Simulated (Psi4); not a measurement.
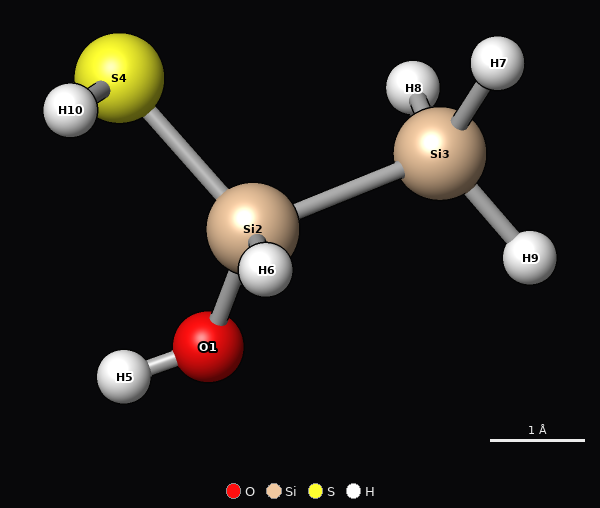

**Figure 1.** The input geometry (ball-and-stick view, seen at a tilt; atoms are numbered from 1 in the order of the input). Bond lengths as drawn: H–O 0.96 Å, H–S 1.34 Å, H–Si 1.49 Å, O–Si 1.65 Å, Si–Si 2.34 Å and S–Si 2.15 Å.

Si$_{2}$H$_{6}$SO: energy and gradient calculation

Si$_{2}$H$_{6}$SO, computed with HF/def2-SVP, RHF (Psi4 1.11).

The geometry comes from this level: PBE0-D4/def2-TZVP.

The input (run.py):
```python
import psi4

psi4.set_memory('1600 MB')
psi4.set_num_threads(1)
psi4.core.set_output_file('run.log', False)

m = psi4.geometry("""
O     -1.821700     0.570100    -0.189300
Si    -0.179000     0.598200    -0.069100
Si     0.444300    -1.442400     0.879900
S      0.791300     0.773600    -1.977400
H     -2.238300     1.234200    -0.742300
H      0.281400     1.776400     0.716500
H      1.884200    -1.384100     1.246600
H      0.239200    -2.533200    -0.109900
H     -0.357700    -1.730900     2.098200
H      1.039500     2.086900    -1.850200
symmetry c1
""")

psi4.set_options(dict(basis='def2-SVP', scf_type='df', level_shift=0.5))

result = psi4.gradient("hf")
print('gradient / Eh bohr^-1')
print(result.np.round(6))
```

Hardware: 1 thread of Intel Xeon (Granite Rapids), 16 GiB of memory available, shared host.

Command:
```bash
python run.py
```

The program's output:
```
gradient() will perform analytic gradient computation.

   => Loading Basis Set <=

    Name: DEF2-SVP
    Role: ORBITAL
    Keyword: BASIS

         ---------------------------------------------------------
                                   SCF
                              RHF Reference
                        1 Threads,   1525 MiB Core
         ---------------------------------------------------------

  ==> Geometry <==

    Molecular point group: c1
    Full point group: C1

    Geometry (in Angstrom), charge = 0, multiplicity = 1:

       Center              X                  Y                   Z               Mass
    ------------   -----------------  -----------------  -----------------  -----------------
         O           -1.862064370152     0.482081821746     0.194414047260    15.994914619570
         SI          -0.219364370152     0.510181821746     0.314614047260    27.976926534650
         SI           0.403935629848    -1.530418178254     1.263614047260    27.976926534650
         S            0.750935629848     0.685581821746    -1.593685952740    31.972071174400
         H           -2.278664370152     1.146181821746    -0.358585952740     1.007825032230
         H            0.241035629848     1.688381821746     1.100214047260     1.007825032230
         H            1.843835629848    -1.472118178254     1.630314047260     1.007825032230
         H            0.198835629848    -2.621218178254     0.273814047260     1.007825032230
         H           -0.398064370152    -1.818918178254     2.481914047260     1.007825032230
         H            0.999135629848     1.998881821746    -1.466485952740     1.007825032230

  Running in c1 symmetry.

  Rotational constants: A =      0.13793  B =      0.07104  C =      0.05155 [cm^-1]
  Rotational constants: A =   4135.04219  B =   2129.83800  C =   1545.31691 [MHz]
  Nuclear repulsion =  277.310720086133017

  Charge       = 0
  Multiplicity = 1
  Electrons    = 58
  Nalpha       = 29
  Nbeta        = 29

  ==> Algorithm <==

  SCF Algorithm Type is DF.
  DIIS enabled.
  MOM disabled.
  Fractional occupation disabled.
  Guess Type is SAD.
  Energy threshold   = 1.00e-08
  Density threshold  = 1.00e-08
  Integral threshold = 1.00e-12

  ==> Primary Basis <==

  Basis Set: DEF2-SVP
    Blend: DEF2-SVP
    Number of shells: 48
    Number of basis functions: 98
    Number of Cartesian functions: 102
    Spherical Harmonics?: true
    Max angular momentum: 2

   => Loading Basis Set <=

    Name: (DEF2-SVP AUX)
    Role: JKFIT
    Keyword: DF_BASIS_SCF

  ==> Integral Setup <==

  DFHelper Memory: AOs need 0.043 GiB; user supplied 1.118 GiB.
  SCF_SUBTYPE=INCORE selected. In-core MEM_DF algorithm will be used.
  Using in-core AOs.

  ==> MemDFJK: Density-Fitted J/K Matrices <==

    J tasked:                   Yes
    K tasked:                   Yes
    wK tasked:                   No
    Memory [MiB]:              1144
    Algorithm:                 Core
    Schwarz Cutoff:           1E-12
    Mask sparsity (%):       4.7064
    Fitting Condition:        1E-10

   => Auxiliary Basis Set <=

  Basis Set: (DEF2-SVP AUX)
    Blend: DEF2-UNIVERSAL-JKFIT
    Number of shells: 175
    Number of basis functions: 569
    Number of Cartesian functions: 678
    Spherical Harmonics?: true
    Max angular momentum: 4

  Minimum eigenvalue in the overlap matrix is 5.2467754443E-03.
  Reciprocal condition number of the overlap matrix is 1.1698313994E-03.
    Using symmetric orthogonalization.

  ==> Pre-Iterations <==

  SCF Guess: Superposition of Atomic Densities via on-the-fly atomic UHF (no occupation information).

   -------------------------
    Irrep   Nso     Nmo
   -------------------------
     A         98      98
   -------------------------
    Total      98      98
   -------------------------

  ==> Iterations <==

                           Total Energy        Delta E     RMS |[F,P]|

   @DF-RHF iter SAD: -1052.64584235743723   -1.05265e+03   0.00000e+00
   @DF-RHF iter   1: -1053.33254582219161   -6.86703e-01   4.56709e-03 DIIS/ADIIS
   @DF-RHF iter   2: -1053.41783964835986   -8.52938e-02   2.72430e-03 DIIS/ADIIS
   @DF-RHF iter   3: -1053.44581858569904   -2.79789e-02   4.37163e-04 DIIS/ADIIS
   @DF-RHF iter   4: -1053.44778921613647   -1.97063e-03   1.06273e-04 DIIS/ADIIS
   @DF-RHF iter   5: -1053.44791979886622   -1.30583e-04   2.22826e-05 DIIS
   @DF-RHF iter   6: -1053.44792688994039   -7.09107e-06   4.32277e-06 DIIS
   @DF-RHF iter   7: -1053.44792716022675   -2.70286e-07   1.23502e-06 DIIS
   @DF-RHF iter   8: -1053.44792718331064   -2.30839e-08   3.36116e-07 DIIS
   @DF-RHF iter   9: -1053.44792718522331   -1.91267e-09   1.06771e-07 DIIS
   @DF-RHF iter  10: -1053.44792718542749   -2.04182e-10   2.54258e-08 DIIS
   @DF-RHF iter  11: -1053.44792718544090   -1.34150e-11   6.63506e-09 DIIS
  Energy and wave function converged.

  ==> Post-Iterations <==

    Orbital Energies [Eh]
    ---------------------

    Doubly Occupied:

       1A    -91.916208     2A    -68.800238     3A    -68.748416
       4A    -20.561384     5A     -8.953291     6A     -6.640990
       7A     -6.639884     8A     -6.638089     9A     -6.167654
      10A     -6.123456    11A     -4.278648    12A     -4.277768
      13A     -4.277121    14A     -4.233326    15A     -4.233244
      16A     -4.233230    17A     -1.332447    18A     -0.972240
      19A     -0.770297    20A     -0.708353    21A     -0.633673
      22A     -0.579382    23A     -0.553030    24A     -0.523823
      25A     -0.485572    26A     -0.485255    27A     -0.434241
      28A     -0.413410    29A     -0.379730

    Virtual:

      30A      0.124189    31A      0.136676    32A      0.170383
      33A      0.184270    34A      0.195026    35A      0.218293
      36A      0.220696    37A      0.249731    38A      0.260019
      39A      0.358874    40A      0.425209    41A      0.430739
      42A      0.462001    43A      0.468173    44A      0.488294
      45A      0.532101    46A      0.575550    47A      0.594695
      48A      0.636876    49A      0.664133    50A      0.676659
      51A      0.698930    52A      0.721260    53A      0.737559
      54A      0.760903    55A      0.772041    56A      0.777528
      57A      0.818211    58A      0.869845    59A      0.891979
      60A      0.927442    61A      0.968419    62A      0.979868
      63A      1.048360    64A      1.078994    65A      1.102919
      66A      1.123465    67A      1.165747    68A      1.175083
      69A      1.217613    70A      1.307173    71A      1.331877
      72A      1.359440    73A      1.418850    74A      1.455886
      75A      1.591372    76A      1.634124    77A      1.718942
      78A      1.756889    79A      1.770116    80A      1.826190
      81A      1.865878    82A      1.877709    83A      1.911775
      84A      1.925689    85A      1.965532    86A      2.004763
      87A      2.007333    88A      2.268601    89A      2.385058
      90A      2.482754    91A      2.487569    92A      2.508820
      93A      2.559671    94A      3.073588    95A      3.237954
      96A      3.328701    97A      3.528348    98A      4.088589

    Final Occupation by Irrep:
              A
    DOCC [    29 ]
    NA   [    29 ]
    NB   [    29 ]

  @DF-RHF Final Energy: -1053.44792718544090

   => Energetics <=

    Nuclear Repulsion Energy =            277.3107200861330170
    One-Electron Energy =               -2011.5284929113697672
    Two-Electron Energy =                 680.7698456397959035
    Total Energy =                      -1053.4479271854409035

Computation Completed

Properties will be evaluated at   0.000000,   0.000000,   0.000000 [a0]

Properties computed using the SCF density matrix

 Multipole Moments:

 ------------------------------------------------------------------------------------
     Multipole            Electronic (a.u.)      Nuclear  (a.u.)        Total (a.u.)
 ------------------------------------------------------------------------------------

 L = 1.  Multiply by 2.5417464519 to convert [e a0] to [Debye]
 Dipole X            :         -0.7059255            0.5831062           -0.1228193
 Dipole Y            :          1.8005065           -1.0131849            0.7873216
 Dipole Z            :         -3.3966133            3.4255344            0.0289211
 Magnitude           :                                                    0.7973684

 ------------------------------------------------------------------------------------

	total time  =          1 seconds =       0.02 minutes

         ------------------------------------------------------------
                                   SCF GRAD
         ------------------------------------------------------------

  ==> Geometry <==

    Molecular point group: c1
    Full point group: C1

    Geometry (in Angstrom), charge = 0, multiplicity = 1:

       Center              X                  Y                   Z               Mass
    ------------   -----------------  -----------------  -----------------  -----------------
         O           -1.862064370152     0.482081821746     0.194414047260    15.994914619570
         SI          -0.219364370152     0.510181821746     0.314614047260    27.976926534650
         SI           0.403935629848    -1.530418178254     1.263614047260    27.976926534650
         S            0.750935629848     0.685581821746    -1.593685952740    31.972071174400
         H           -2.278664370152     1.146181821746    -0.358585952740     1.007825032230
         H            0.241035629848     1.688381821746     1.100214047260     1.007825032230
         H            1.843835629848    -1.472118178254     1.630314047260     1.007825032230
         H            0.198835629848    -2.621218178254     0.273814047260     1.007825032230
         H           -0.398064370152    -1.818918178254     2.481914047260     1.007825032230
         H            0.999135629848     1.998881821746    -1.466485952740     1.007825032230

  Nuclear repulsion =  277.310720086133017

  ==> Basis Set <==

  Basis Set: DEF2-SVP
    Blend: DEF2-SVP
    Number of shells: 48
    Number of basis functions: 98
    Number of Cartesian functions: 102
    Spherical Harmonics?: true
    Max angular momentum: 2

  ==> DFJKGrad: Density-Fitted SCF Gradients <==

    Gradient:                    1
    J tasked:                  Yes
    K tasked:                  Yes
    wK tasked:                  No
    Integrals threads:           1
    Memory [MiB]:             1144
    Schwarz Cutoff:          1E-12
    Fitting Condition:       1E-10

   => Auxiliary Basis Set <=

  Basis Set: (DEF2-SVP AUX)
    Blend: DEF2-UNIVERSAL-JKFIT
    Number of shells: 175
    Number of basis functions: 569
    Number of Cartesian functions: 678
    Spherical Harmonics?: true
    Max angular momentum: 4

  -Total Gradient:
     Atom            X                  Y                   Z
    ------   -----------------  -----------------  -----------------
       1        0.009935135094    -0.013840167196     0.011768727737
       2       -0.002710295458    -0.000815969036    -0.007070246465
       3       -0.001675451729     0.005127151909    -0.003108151349
       4       -0.002421834563    -0.006813022251     0.003442368956
       5       -0.004459569289     0.011398703151    -0.009683229644
       6        0.001582232969     0.002015955743     0.001540495730
       7        0.001125275981     0.000520449221     0.000109176502
       8       -0.000190055195    -0.001094225997    -0.000970843042
       9       -0.000972642292    -0.000285187801     0.001100159689
      10       -0.000212795514     0.003786312262     0.002871541893

	total time  =          1 seconds =       0.02 minutes
```

Standard output:
```
gradient / Eh bohr^-1
[[ 0.009935 -0.01384   0.011769]
 [-0.00271  -0.000816 -0.00707 ]
 [-0.001675  0.005127 -0.003108]
 [-0.002422 -0.006813  0.003442]
 [-0.00446   0.011399 -0.009683]
 [ 0.001582  0.002016  0.00154 ]
 [ 0.001125  0.00052   0.000109]
 [-0.00019  -0.001094 -0.000971]
 [-0.000973 -0.000285  0.0011  ]
 [-0.000213  0.003786  0.002872]]
```

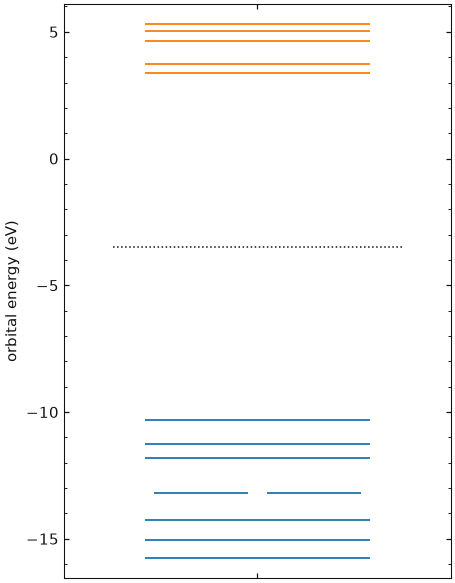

**Figure 2.** Orbital energies near the frontier; the dotted line parts filled from empty levels, and levels within 0.02 eV of each other stand side by side. Highest filled −10.33 eV, lowest empty 3.38 eV, 13.71 eV apart.

Key numbers:

- outcome: converged
- total energy: −1053.447927 hartree
- basis functions: 98
- largest force: 1.065 eV/Å
- HOMO: −10.33 eV
- LUMO: 3.38 eV
- dipole moment: 2.03 D
- wall time: 2.4 s
- peak memory: 0.26 GiB
